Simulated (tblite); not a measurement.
# C7H11FSi: geometry relaxation (part 1 of 2)

The run: geometry relaxation of C7H11FSi. Method and program: GFN2-xTB geometry optimisation, gas phase (tblite 0.8.0).

It belongs to a series of runs on one base structure; here: constitutional isomer.

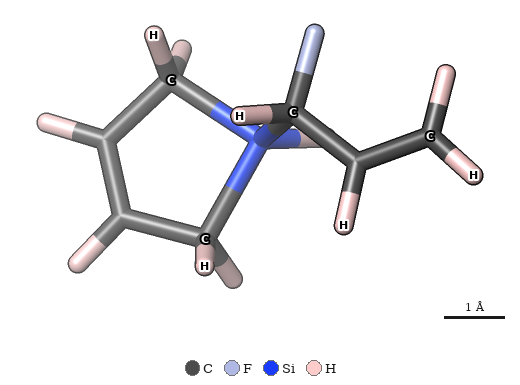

Fig. 1: The structure as given in the input (stick view, seen at a tilt). Bond lengths as drawn: C–C 1.35 to 1.51 Å, C–F 1.38 Å, C–H 1.08 to 1.11 Å, C–Si 1.87 to 1.93 Å and H–Si 1.50 Å.

### Results in brief

```tsv
quantity	value
outcome	converged
total energy	−734.2097 eV
hardware	1 CPU thread, shared host
wall time	0.64 s
peak memory	0.18 GiB
```

### The input
```
{"job": {"kind": "relax", "xc": "GFN2-xTB", "basis": "xTB"}, "charge": 0, "multiplicity": 1}
C      3.635000    -0.304800    -0.094100
C      2.352300    -0.568900     0.231900
C      1.264700     0.447800     0.336100
F      1.753200     1.717300     0.130700
Si    -0.149100     0.217300    -0.868500
C     -1.216700    -1.325900    -0.434700
C     -2.559800    -0.757200    -0.058300
C     -2.734100     0.576600    -0.097200
C     -1.581200     1.445000    -0.528600
H      4.374000    -1.085300    -0.121000
H      3.938700     0.706800    -0.341500
H      2.094200    -1.602300     0.498700
H      0.853000     0.434000     1.363300
H      0.239500     0.208500    -2.320900
H     -1.299300    -1.978200    -1.296700
H     -0.772500    -1.866400     0.420700
H     -3.359400    -1.428600     0.245100
H     -3.693000     1.022000     0.155600
H     -1.837700     2.006600    -1.431900
H     -1.307000     2.146400     0.273800
```

The first line tells a small driver script what to run in tblite; the rest is the geometry in Å.

Launch command:
```bash
OMP_NUM_THREADS=1 python <driver script> task.json out
```

### Output
```
step      E/eV     max force
  0    -734.01216    1.956
  1    -734.10684    1.316
  2    -734.14938    0.370
  3    -734.16170    0.267
  4    -734.17354    0.258
  5    -734.17962    0.244
  6    -734.18529    0.183
  7    -734.18956    0.154
  8    -734.19304    0.106
  9    -734.19448    0.092
 10    -734.19508    0.080
 11    -734.19565    0.070
 12    -734.19638    0.074
 13    -734.19724    0.088
 14    -734.19814    0.087
 15    -734.19904    0.086
 16    -734.19992    0.093
 17    -734.20069    0.073
 18    -734.20126    0.052
 19    -734.20165    0.044
 20    -734.20197    0.049
 21    -734.20227    0.038
 22    -734.20256    0.048
 23    -734.20283    0.052
 24    -734.20310    0.044
 25    -734.20337    0.043
 26    -734.20368    0.044
 27    -734.20399    0.041
 28    -734.20422    0.039
 29    -734.20438    0.040
 30    -734.20452    0.040
 31    -734.20471    0.038
 32    -734.20496    0.050
 33    -734.20524    0.053
 34    -734.20544    0.034
 35    -734.20555    0.026
 36    -734.20564    0.029
 37    -734.20575    0.033
 38    -734.20590    0.038
 39    -734.20605    0.029
 40    -734.20621    0.032
 41    -734.20640    0.042
 42    -734.20665    0.053
 43    -734.20696    0.050
 44    -734.20725    0.032
 45    -734.20747    0.031
 46    -734.20766    0.033
 47    -734.20786    0.034
 48    -734.20805    0.028
 49    -734.20820    0.021
 50    -734.20830    0.029
 51    -734.20838    0.028
 52    -734.20846    0.019
 53    -734.20853    0.018
 54    -734.20858    0.019
 55    -734.20862    0.021
 56    -734.20867    0.021
 57    -734.20875    0.026
 58    -734.20884    0.025
 59    -734.20894    0.024
 60    -734.20903    0.022
 61    -734.20913    0.023
 62    -734.20922    0.024
 63    -734.20928    0.015
 64    -734.20932    0.012
 65    -734.20935    0.014
 66    -734.20938    0.019
 67    -734.20943    0.019
 68    -734.20947    0.015
 69    -734.20950    0.013
 70    -734.20953    0.011
 71    -734.20956    0.014
 72    -734.20959    0.014
 73    -734.20961    0.015
 74    -734.20964    0.015
 75    -734.20967    0.015
 76    -734.20970    0.016
 77    -734.20973    0.011
 78    -734.20974    0.010
```

### Trajectory as extended XYZ (Å, eV, eV/Å), 24 of the 79 frames kept, from step=0 to step=78
```
20
Properties=species:S:1:pos:R:3:forces:R:3 step=0 energy=-734.01216
C     3.6350   -0.3048   -0.0941   -1.5920   0.0660   0.2660
C     2.3523   -0.5689    0.2319    1.6210  -0.1540  -0.0590
C     1.2647    0.4478    0.3361    0.6280  -0.4380   0.6330
F     1.7532    1.7173    0.1307    0.2800   0.4050   0.0960
Si   -0.1491    0.2173   -0.8685   -1.3520  -0.4550  -1.3380
C    -1.2167   -1.3259   -0.4347    0.3440   0.5300   0.4110
C    -2.5598   -0.7572   -0.0583   -0.0800   1.1450  -0.0460
C    -2.7341    0.5766   -0.0972    0.1700  -1.2590  -0.0650
C    -1.5812    1.4450   -0.5286    0.1790  -0.1430   0.1850
H     4.3740   -1.0853   -0.1210   -0.0070   0.0770  -0.0470
H     3.9387    0.7068   -0.3415   -0.0020  -0.3110   0.0570
H     2.0942   -1.6023    0.4987   -0.1670   0.5960  -0.1520
H     0.8530    0.4340    1.3633    0.1890   0.0580  -0.0870
H     0.2395    0.2085   -2.3209    0.0550   0.0450   0.6040
H    -1.2993   -1.9782   -1.2967   -0.0800  -0.2950   0.1550
H    -0.7725   -1.8664    0.4207   -0.3640  -0.1040  -0.4490
H    -3.3594   -1.4286    0.2451    0.2270   0.1130  -0.0930
H    -3.6930    1.0220    0.1556    0.2930   0.0190  -0.0580
H    -1.8377    2.0066   -1.4319   -0.0540   0.0830   0.3120
H    -1.3070    2.1464    0.2738   -0.2880   0.0210  -0.3250
20
Properties=species:S:1:pos:R:3:forces:R:3 step=3 energy=-734.16170
C     3.6218   -0.3035   -0.0945   -0.0910   0.0090  -0.0020
C     2.3719   -0.5721    0.2415    0.1050   0.1160   0.0810
C     1.2809    0.4341    0.3438   -0.1090   0.0780  -0.1340
F     1.7630    1.7259    0.1368    0.0760  -0.0980   0.1020
Si   -0.1817    0.2053   -0.9045    0.1060   0.0180   0.0880
C    -1.2128   -1.3130   -0.4292   -0.0640  -0.0520  -0.0430
C    -2.5568   -0.7479   -0.0584    0.0580   0.1440  -0.0150
C    -2.7311    0.5647   -0.1011    0.0870  -0.1360  -0.0450
C    -1.5802    1.4373   -0.5250   -0.0240  -0.0360  -0.0240
H     4.3681   -1.0761   -0.1237    0.0560  -0.0090  -0.0610
H     3.9372    0.6958   -0.3390    0.0100   0.0050  -0.0010
H     2.0861   -1.5836    0.4938   -0.1580   0.0410   0.0010
H     0.8617    0.4358    1.3626    0.1290   0.0020  -0.0380
H     0.2440    0.2103   -2.3028    0.1460   0.0210  -0.0310
H    -1.3037   -1.9870   -1.2823   -0.1090  -0.1510   0.1910
H    -0.7865   -1.8728    0.4060   -0.1380  -0.1200  -0.0880
H    -3.3479   -1.4226    0.2404    0.0790  -0.0100  -0.0300
H    -3.6784    1.0217    0.1524    0.0940   0.0530  -0.0180
H    -1.8416    2.0102   -1.4166   -0.1130   0.0900   0.1540
H    -1.3190    2.1483    0.2623   -0.1380   0.0360  -0.0840
20
Properties=species:S:1:pos:R:3:forces:R:3 step=7 energy=-734.18956
C     3.6195   -0.3030   -0.0964    0.1270  -0.0040  -0.0210
C     2.3738   -0.5634    0.2519   -0.0730  -0.0620  -0.1030
C     1.2803    0.4413    0.3365    0.1340   0.0090   0.0750
F     1.7798    1.7222    0.1515    0.0430   0.1320  -0.0240
Si   -0.1746    0.2034   -0.9046   -0.0220  -0.0210  -0.0900
C    -1.2151   -1.3179   -0.4335    0.0180  -0.1000  -0.0290
C    -2.5495   -0.7460   -0.0604   -0.0080  -0.0050  -0.0210
C    -2.7231    0.5621   -0.1077    0.0080  -0.0030   0.0130
C    -1.5788    1.4339   -0.5295   -0.0100   0.0740  -0.0270
H     4.3730   -1.0733   -0.1347   -0.0610   0.0440  -0.0170
H     3.9388    0.6972   -0.3397   -0.0240  -0.0330   0.0090
H     2.0585   -1.5693    0.4938   -0.0260   0.0080   0.0180
H     0.8812    0.4360    1.3580   -0.0570   0.0100   0.0980
H     0.2725    0.2146   -2.3021    0.0820   0.0080   0.0580
H    -1.3274   -2.0205   -1.2575   -0.0560  -0.0350  -0.0530
H    -0.8109   -1.8969    0.3959    0.0120  -0.0330   0.0890
H    -3.3341   -1.4245    0.2354   -0.0400  -0.0440   0.0180
H    -3.6606    1.0310    0.1490   -0.0280   0.0310   0.0070
H    -1.8649    2.0280   -1.3957   -0.0380   0.0140  -0.0810
H    -1.3436    2.1557    0.2523    0.0200   0.0110   0.0820
20
Properties=species:S:1:pos:R:3:forces:R:3 step=10 energy=-734.19508
C     3.6216   -0.3036   -0.0972   -0.0220  -0.0170  -0.0210
C     2.3728   -0.5647    0.2441   -0.0040   0.0270   0.0040
C     1.2874    0.4469    0.3412   -0.0360   0.0240  -0.0090
F     1.7869    1.7306    0.1534    0.0010   0.0010   0.0160
Si   -0.1728    0.2021   -0.9068   -0.0280  -0.0060   0.0290
C    -1.2144   -1.3271   -0.4356   -0.0260   0.0000   0.0030
C    -2.5492   -0.7474   -0.0626   -0.0020   0.0020  -0.0020
C    -2.7212    0.5622   -0.1080   -0.0010  -0.0170  -0.0050
C    -1.5788    1.4392   -0.5326   -0.0210  -0.0160   0.0020
H     4.3724   -1.0725   -0.1394    0.0020  -0.0180  -0.0230
H     3.9378    0.6969   -0.3396   -0.0080  -0.0090   0.0060
H     2.0497   -1.5662    0.4953    0.0080   0.0100  -0.0210
H     0.8821    0.4374    1.3634    0.0200   0.0350   0.0080
H     0.2884    0.2163   -2.2990    0.0660   0.0010   0.0460
H    -1.3384   -2.0327   -1.2578    0.0000   0.0170  -0.0040
H    -0.8156   -1.9050    0.4011   -0.0020   0.0180  -0.0090
H    -3.3341   -1.4283    0.2357    0.0020   0.0200  -0.0030
H    -3.6586    1.0355    0.1489    0.0130  -0.0210   0.0000
H    -1.8740    2.0336   -1.3986    0.0150  -0.0240  -0.0090
H    -1.3473    2.1576    0.2569    0.0240  -0.0280  -0.0080
20
Properties=species:S:1:pos:R:3:forces:R:3 step=14 energy=-734.19814
C     3.6178   -0.3077   -0.1049   -0.0150   0.0310   0.0020
C     2.3682   -0.5591    0.2402   -0.0080  -0.0190   0.0180
C     1.2846    0.4564    0.3441    0.0350  -0.0200   0.0380
F     1.7906    1.7377    0.1583   -0.0330  -0.0040  -0.0240
Si   -0.1772    0.1997   -0.9010    0.0860   0.0090   0.0100
C    -1.2194   -1.3318   -0.4368    0.0350   0.0390  -0.0040
C    -2.5507   -0.7495   -0.0642   -0.0210  -0.0040   0.0120
C    -2.7214    0.5594   -0.1096   -0.0220   0.0180   0.0010
C    -1.5825    1.4371   -0.5350    0.0490  -0.0270  -0.0090
H     4.3694   -1.0771   -0.1504   -0.0500  -0.0050  -0.0210
H     3.9353    0.6937   -0.3385    0.0230   0.0160  -0.0220
H     2.0454   -1.5607    0.4890   -0.0310  -0.0060  -0.0140
H     0.8886    0.4500    1.3701    0.0080   0.0110  -0.0020
H     0.3206    0.2176   -2.2798    0.0260  -0.0070   0.0180
H    -1.3452   -2.0353   -1.2600    0.0190   0.0030   0.0010
H    -0.8194   -1.9053    0.4018   -0.0050  -0.0140  -0.0170
H    -3.3362   -1.4260    0.2360   -0.0390  -0.0250   0.0110
H    -3.6562    1.0320    0.1497   -0.0530   0.0050   0.0130
H    -1.8748    2.0294   -1.4032    0.0100  -0.0060   0.0180
H    -1.3425    2.1500    0.2568   -0.0140   0.0040  -0.0280
20
Properties=species:S:1:pos:R:3:forces:R:3 step=17 energy=-734.20069
C     3.6120   -0.3073   -0.1116    0.0360   0.0080   0.0050
C     2.3638   -0.5557    0.2400    0.0290  -0.0040   0.0140
C     1.2857    0.4623    0.3518    0.0260  -0.0070   0.0210
F     1.7884    1.7431    0.1586    0.0020   0.0180  -0.0350
Si   -0.1696    0.1985   -0.8928   -0.0170  -0.0210  -0.0210
C    -1.2204   -1.3302   -0.4381   -0.0290  -0.0190   0.0080
C    -2.5552   -0.7511   -0.0639    0.0090   0.0020  -0.0020
C    -2.7249    0.5583   -0.1107    0.0000  -0.0090   0.0090
C    -1.5803    1.4306   -0.5377   -0.0360   0.0040   0.0150
H     4.3585   -1.0823   -0.1641   -0.0580   0.0170  -0.0280
H     3.9364    0.6934   -0.3411    0.0040  -0.0020  -0.0150
H     2.0374   -1.5575    0.4808   -0.0320  -0.0170   0.0020
H     0.8953    0.4632    1.3771   -0.0190  -0.0160   0.0690
H     0.3539    0.2173   -2.2602    0.0140  -0.0090  -0.0210
H    -1.3467   -2.0346   -1.2619    0.0320   0.0370   0.0120
H    -0.8229   -1.9067    0.3993    0.0010  -0.0210  -0.0040
H    -3.3433   -1.4268    0.2376    0.0250  -0.0020  -0.0110
H    -3.6615    1.0291    0.1520    0.0120   0.0130  -0.0150
H    -1.8723    2.0234   -1.4051    0.0190  -0.0060  -0.0020
H    -1.3395    2.1436    0.2525   -0.0170   0.0350   0.0010
20
Properties=species:S:1:pos:R:3:forces:R:3 step=20 energy=-734.20197
C     3.6108   -0.3054   -0.1138   -0.0250  -0.0060   0.0020
C     2.3640   -0.5545    0.2425   -0.0180   0.0180   0.0170
C     1.2877    0.4644    0.3589   -0.0410   0.0090   0.0110
F     1.7872    1.7462    0.1549   -0.0030  -0.0250   0.0010
Si   -0.1670    0.1963   -0.8902   -0.0160   0.0110   0.0200
C    -1.2222   -1.3303   -0.4371    0.0170  -0.0030   0.0140
C    -2.5568   -0.7519   -0.0638    0.0060  -0.0010   0.0000
C    -2.7268    0.5574   -0.1104    0.0100   0.0020   0.0000
C    -1.5813    1.4280   -0.5372    0.0090   0.0160   0.0060
H     4.3487   -1.0847   -0.1743    0.0250  -0.0270  -0.0330
H     3.9378    0.6939   -0.3442   -0.0030   0.0020   0.0000
H     2.0304   -1.5569    0.4770    0.0150   0.0200   0.0030
H     0.8975    0.4676    1.3863    0.0160   0.0000   0.0030
H     0.3707    0.2159   -2.2536   -0.0110  -0.0110   0.0020
H    -1.3440   -2.0312   -1.2625    0.0070   0.0040  -0.0250
H    -0.8248   -1.9103    0.3976   -0.0020  -0.0180   0.0120
H    -3.3442   -1.4280    0.2372    0.0140  -0.0090  -0.0070
H    -3.6631    1.0294    0.1513    0.0130   0.0080  -0.0150
H    -1.8692    2.0201   -1.4062    0.0040  -0.0090  -0.0150
H    -1.3409    2.1447    0.2501   -0.0180   0.0190   0.0060
20
Properties=species:S:1:pos:R:3:forces:R:3 step=24 energy=-734.20310
C     3.6066   -0.3061   -0.1167    0.0060  -0.0080  -0.0230
C     2.3608   -0.5501    0.2471    0.0060  -0.0200  -0.0220
C     1.2835    0.4671    0.3672    0.0380  -0.0060   0.0010
F     1.7848    1.7454    0.1522   -0.0080   0.0270   0.0210
Si   -0.1669    0.1966   -0.8839    0.0190   0.0010   0.0170
C    -1.2203   -1.3318   -0.4346    0.0040   0.0010  -0.0110
C    -2.5558   -0.7527   -0.0637    0.0140   0.0000  -0.0020
C    -2.7257    0.5569   -0.1103    0.0080  -0.0020  -0.0100
C    -1.5806    1.4292   -0.5359    0.0020  -0.0010  -0.0080
H     4.3413   -1.0900   -0.1915   -0.0280   0.0220  -0.0060
H     3.9378    0.6928   -0.3466   -0.0110  -0.0160   0.0070
H     2.0272   -1.5529    0.4752    0.0000  -0.0150   0.0240
H     0.9019    0.4725    1.3973   -0.0060   0.0160   0.0020
H     0.3822    0.2117   -2.2448   -0.0320  -0.0060   0.0290
H    -1.3393   -2.0256   -1.2676    0.0000   0.0060   0.0100
H    -0.8270   -1.9178    0.3985   -0.0050  -0.0030  -0.0110
H    -3.3421   -1.4312    0.2351    0.0040   0.0060  -0.0050
H    -3.6618    1.0313    0.1472    0.0030  -0.0070  -0.0050
H    -1.8653    2.0145   -1.4107   -0.0050  -0.0030  -0.0020
H    -1.3465    2.1507    0.2492   -0.0100   0.0080  -0.0080
20
Properties=species:S:1:pos:R:3:forces:R:3 step=27 energy=-734.20399
C     3.6018   -0.3080   -0.1236    0.0010   0.0020  -0.0140
C     2.3582   -0.5495    0.2477    0.0110  -0.0120   0.0100
C     1.2848    0.4694    0.3753    0.0110   0.0240   0.0120
F     1.7814    1.7486    0.1548    0.0250   0.0240   0.0210
Si   -0.1633    0.1976   -0.8738   -0.0170  -0.0100   0.0200
C    -1.2167   -1.3323   -0.4338   -0.0240  -0.0020   0.0100
C    -2.5528   -0.7533   -0.0641   -0.0020   0.0050  -0.0090
C    -2.7233    0.5563   -0.1124   -0.0050  -0.0080  -0.0030
C    -1.5785    1.4303   -0.5363   -0.0260  -0.0060   0.0040
H     4.3321   -1.0927   -0.2084    0.0100  -0.0220  -0.0030
H     3.9357    0.6899   -0.3476   -0.0050   0.0270  -0.0170
H     2.0249   -1.5513    0.4781   -0.0130  -0.0280   0.0150
H     0.9059    0.4799    1.4059    0.0000  -0.0050   0.0110
H     0.3865    0.2069   -2.2316   -0.0080   0.0020  -0.0190
H    -1.3357   -2.0207   -1.2712    0.0050   0.0040   0.0060
H    -0.8298   -1.9253    0.3974    0.0080   0.0030  -0.0150
H    -3.3395   -1.4331    0.2324    0.0140   0.0210  -0.0060
H    -3.6600    1.0316    0.1425    0.0070  -0.0180  -0.0050
H    -1.8633    2.0092   -1.4154    0.0060  -0.0010  -0.0020
H    -1.3535    2.1573    0.2467    0.0030   0.0000  -0.0160
20
Properties=species:S:1:pos:R:3:forces:R:3 step=31 energy=-734.20471
C     3.5989   -0.3098   -0.1307    0.0030  -0.0060   0.0060
C     2.3578   -0.5503    0.2509    0.0010   0.0150   0.0060
C     1.2877    0.4740    0.3831    0.0050  -0.0140   0.0030
F     1.7845    1.7536    0.1621    0.0220  -0.0200   0.0240
Si   -0.1622    0.1981   -0.8646    0.0190   0.0130  -0.0190
C    -1.2160   -1.3328   -0.4322    0.0170   0.0020  -0.0090
C    -2.5511   -0.7534   -0.0658   -0.0050  -0.0060   0.0050
C    -2.7226    0.5555   -0.1146   -0.0080   0.0040  -0.0020
C    -1.5797    1.4305   -0.5367    0.0120   0.0020  -0.0100
H     4.3273   -1.0973   -0.2214   -0.0090   0.0210  -0.0040
H     3.9321    0.6906   -0.3520   -0.0140  -0.0310  -0.0170
H     2.0220   -1.5528    0.4831    0.0060   0.0330  -0.0010
H     0.9093    0.4839    1.4140    0.0080  -0.0020   0.0090
H     0.3852    0.2038   -2.2250   -0.0080   0.0060   0.0030
H    -1.3321   -2.0166   -1.2734    0.0000  -0.0010  -0.0040
H    -0.8300   -1.9307    0.3950    0.0020  -0.0010   0.0100
H    -3.3372   -1.4318    0.2299   -0.0260  -0.0120   0.0070
H    -3.6596    1.0286    0.1385   -0.0280   0.0000   0.0040
H    -1.8608    2.0049   -1.4198   -0.0010  -0.0030  -0.0100
H    -1.3585    2.1626    0.2421    0.0010   0.0010   0.0010
20
Properties=species:S:1:pos:R:3:forces:R:3 step=34 energy=-734.20544
C     3.5953   -0.3127   -0.1381    0.0020   0.0010   0.0060
C     2.3577   -0.5484    0.2571   -0.0020  -0.0040  -0.0240
C     1.2912    0.4786    0.3939    0.0100  -0.0160   0.0000
F     1.7945    1.7559    0.1767    0.0000  -0.0100   0.0100
Si   -0.1585    0.2008   -0.8562    0.0060   0.0010  -0.0020
C    -1.2133   -1.3328   -0.4310   -0.0050   0.0060  -0.0040
C    -2.5508   -0.7542   -0.0673    0.0060  -0.0030   0.0120
C    -2.7241    0.5549   -0.1174    0.0010  -0.0080  -0.0020
C    -1.5804    1.4307   -0.5389   -0.0100   0.0000   0.0000
H     4.3217   -1.1012   -0.2376   -0.0190   0.0280   0.0040
H     3.9254    0.6878   -0.3624    0.0070  -0.0250  -0.0200
H     2.0190   -1.5492    0.4889    0.0050   0.0060   0.0150
H     0.9155    0.4875    1.4256   -0.0070  -0.0050   0.0060
H     0.3834    0.2018   -2.2185    0.0120   0.0110   0.0010
H    -1.3278   -2.0121   -1.2769    0.0050   0.0110   0.0090
H    -0.8293   -1.9367    0.3935   -0.0110   0.0160   0.0010
H    -3.3391   -1.4315    0.2282    0.0050  -0.0070  -0.0040
H    -3.6645    1.0238    0.1344    0.0080   0.0050  -0.0090
H    -1.8577    1.9993   -1.4271   -0.0060  -0.0060  -0.0060
H    -1.3635    2.1682    0.2358   -0.0060  -0.0010   0.0070
20
Properties=species:S:1:pos:R:3:forces:R:3 step=37 energy=-734.20575
C     3.5933   -0.3133   -0.1407   -0.0090   0.0050  -0.0120
C     2.3568   -0.5481    0.2570   -0.0060  -0.0080   0.0080
C     1.2927    0.4791    0.3986   -0.0190   0.0090   0.0010
F     1.7979    1.7557    0.1831   -0.0030   0.0030   0.0030
Si   -0.1566    0.2021   -0.8529   -0.0100   0.0060   0.0030
C    -1.2126   -1.3319   -0.4306    0.0020   0.0090   0.0090
C    -2.5502   -0.7549   -0.0665   -0.0050   0.0040  -0.0060
C    -2.7245    0.5538   -0.1187    0.0010   0.0040   0.0000
C    -1.5813    1.4306   -0.5398    0.0030  -0.0030   0.0010
H     4.3177   -1.1008   -0.2444    0.0190  -0.0260   0.0050
H     3.9242    0.6845   -0.3693    0.0100   0.0230  -0.0210
H     2.0181   -1.5472    0.4927    0.0040  -0.0200   0.0140
H     0.9175    0.4885    1.4310   -0.0020  -0.0160  -0.0070
H     0.3864    0.2024   -2.2149    0.0130   0.0110   0.0030
H    -1.3257   -2.0092   -1.2776    0.0010   0.0020  -0.0020
H    -0.8307   -1.9373    0.3933    0.0010   0.0090   0.0080
H    -3.3391   -1.4326    0.2270    0.0110  -0.0050  -0.0010
H    -3.6653    1.0229    0.1316    0.0050   0.0040  -0.0070
H    -1.8573    1.9961   -1.4306   -0.0060  -0.0050   0.0040
H    -1.3665    2.1701    0.2341   -0.0110  -0.0050  -0.0030
```

Hardware used: one thread of Arm Neoverse V1. The machine was shared with other jobs.
